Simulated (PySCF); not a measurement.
Excited-state calculation, with input and output: C2H7Si

- system: C2H7Si, multiplicity 2
- method: ADC(2)/6-31G*, UHF (PySCF 2.14.0)

The run did not end well. The geometry comes from this level: PBE0-D4/def2-TZVP.

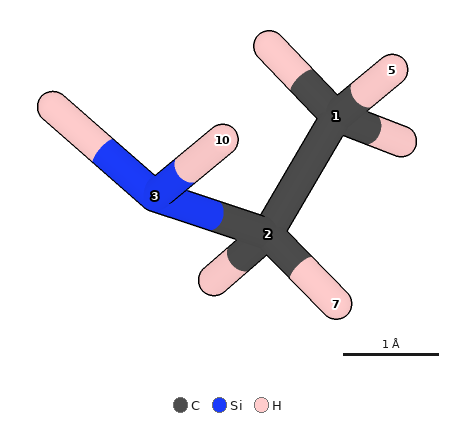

The structure (stick view, seen at a tilt; atoms are numbered from 1 in the order of the input). Bond lengths as drawn: C–C 1.53 Å, C–H 1.09 Å, C–Si 1.88 Å and H–Si 1.49 Å.

## Input file (job.py)
```python
from pyscf import gto, adc

molecule = gto.M(
    atom='''
C     -0.795600     0.528400    -0.645600
C     -0.153600    -0.745600    -0.096400
Si     1.313800    -0.405300     1.031300
H     -1.643600     0.295400    -1.296300
H     -0.082300     1.114700    -1.230000
H     -1.163500     1.168900     0.159600
H      0.186400    -1.386700    -0.915900
H     -0.887500    -1.332500     0.465000
H      0.908800     0.394100     2.224400
H      2.400000     0.317200     0.306900
''',
    basis='6-31g*',
    verbose=3,
    spin=1,
    charge=0,
    max_memory=40,
)

hf = molecule.UHF()
hf.direct_scf_tol = 0.0001
hf.max_cycle = 60
hf.conv_tol = 1e-08
hf.kernel()

myadc = adc.ADC(hf, frozen=(7, 7))
myadc.method = 'adc(2)'

myadc.method_type = 'ee'
e, vec, osc, x = myadc.kernel(nroots=3)

roots = e * 27.211386
print('root  energy (eV)  strength')
for i, (w, f) in enumerate(zip(roots, osc), 1):
    print('%3d %10.4f %10.5f' % (i, w, f))
```

Run on 1 thread of Arm Neoverse V1, 24 GiB of memory available, shared host.

Command:
```bash
OMP_NUM_THREADS=1 python job.py
```

## Log
```
WARN: HOMO -0.110070388228102 >= LUMO -0.110070388228102

SCF not converged.
SCF energy = -368.651947509915 after 60 cycles  <S^2> = 0.75396803  2S+1 = 2.0039641
MP2 correlation energy of reference state (a.u.) = -0.32848638
root  energy (eV)  strength
  1     5.4974    0.01996
  2     6.0568    0.00658
  3     6.1737    0.04556
```

## Outcome

- outcome: not converged
- SCF energy: −368.651948 hartree
- correlation energy: −0.328486 hartree
- basis functions: 60
- ⟨S²⟩: 0.754
- lowest excitation: 5.50 eV
- wall time: 2.6 min
- peak memory: 0.21 GiB

The run did not converge. Its last values are not results.
